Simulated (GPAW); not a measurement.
# Electron transmission: Li chain with a Pt atom on top of one atom

The transmission of a Li chain with a Pt atom on top of one atom, at zero bias (PBE in GPAW, DZP basis). The grey steps count the channels that the perfect lead has open at each energy, the most that could pass. The atoms stand where they were built, without relaxation. Spin–orbit coupling is left out. Both spins are treated alike.

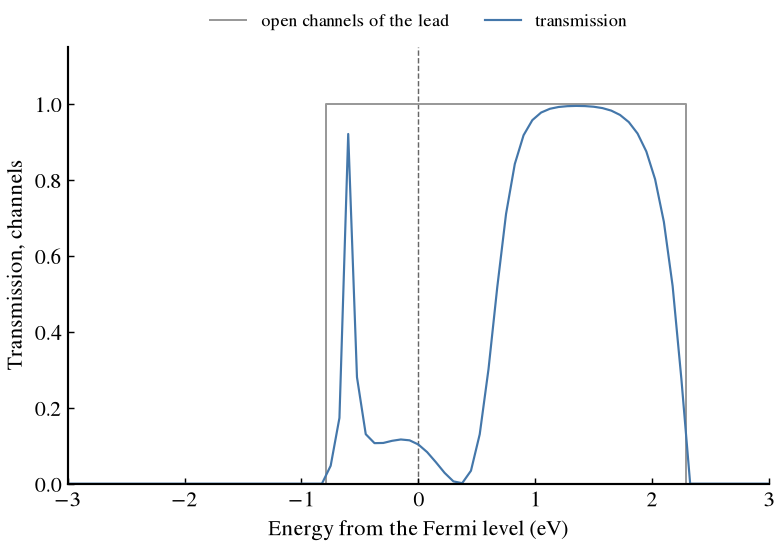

At the Fermi level the lead offers one channel for each spin, of which 0.103 gets through. That makes a conductance of 0.103 G₀ (G₀ = 2e²/h) at low temperature; averaged over the energies that count at 300 K it is 0.101 G₀. From 1.0 to 1.8 eV over 95 % of what the lead offers passes. The leads are straight, evenly spaced chains, which a free chain of such atoms needn't be.

Values given without a source come from calculations.

Measured cost: 99 s on 1 thread of Arm Neoverse N1, shared host (GPAW, transmission, PBE, LCAO, Li11Pt, 12 atoms, k-mesh 1×1×3, basis dzp, transverse mesh 1×1).
